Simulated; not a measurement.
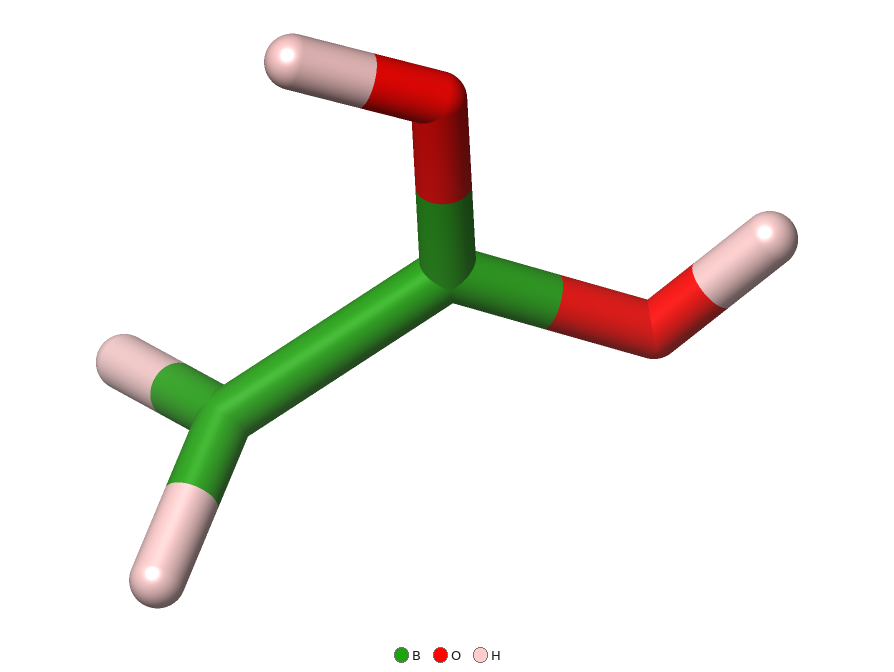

The geometry was computed by an optimisation with PBE0-D4/def2-TZVP. No frequency run is at hand to confirm it as a minimum. Method: RKS PBE0-D4/def2-TZVPP.

What does the calculation give?

The species is B2H4O2 (`BB(O)O`).
- HOMO energy (Kohn–Sham orbital): −8.44 eV
- LUMO energy (Kohn–Sham orbital): −1.98 eV
- HOMO–LUMO gap: 6.46 eV
- dispersion correction: −8.2 kJ/mol

Timing: the PBE0-D4/def2-TZVPP run behind this (8 atoms in its input) needed 2.4 s of wall time on 2 threads of Arm Neoverse V1. The host was shared with other jobs. The program was a development build.
